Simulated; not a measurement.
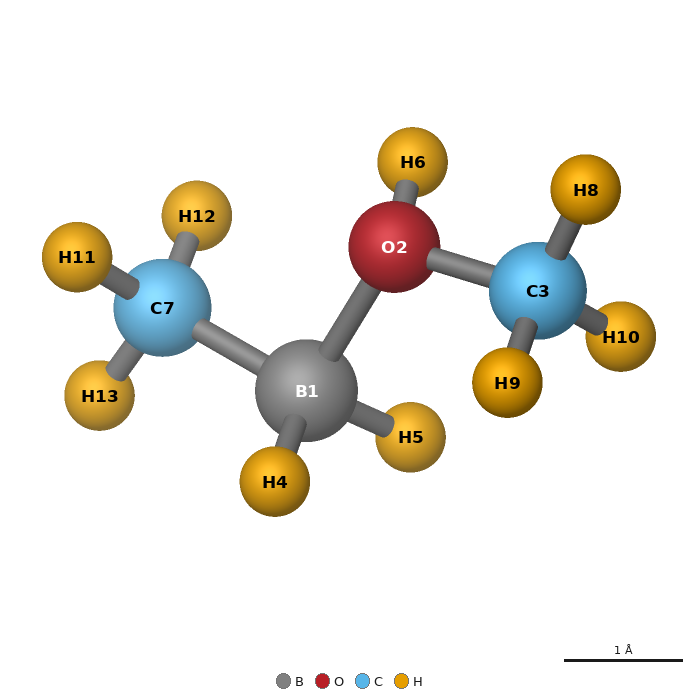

Atoms carry their numbers in the input. Computed geometry: PBE0-D4/def2-TZVP optimisation.

Question: How are the neighbours of atom 7 arranged?

Answer: C7 has 4 neighbours (B1 at 1.59, H11 at 1.09, H12 at 1.10, H13 at 1.10 Å); the arrangement is tetrahedral.

Question: How are the neighbours of atom 3 arranged?

Answer: C3 has 4 neighbours (O2 at 1.43, H8 at 1.09, H9 at 1.09, H10 at 1.09 Å); the arrangement is tetrahedral.

Question: Describe the coordination of atom 2.

Answer: O2 has 3 neighbours (B1 at 1.67, C3 at 1.43, H6 at 0.96 Å); the arrangement is trigonal pyramidal.

Question: How are the neighbours of atom 1 arranged?

Answer: B1 has 4 neighbours (O2 at 1.67, H4 at 1.21, H5 at 1.22, C7 at 1.59 Å); the arrangement is tetrahedral.

Question: What is the dihedral angle C7–B1–O2–C3?

Answer: 174° in size, that is anti.

Timing: a run of the PBE0-D4/def2-TZVP calculation behind this (13 atoms in its input) took 37 s of wall time on 4 threads of Arm Neoverse V2. The host was shared, so the time is rough. The program was a development build.
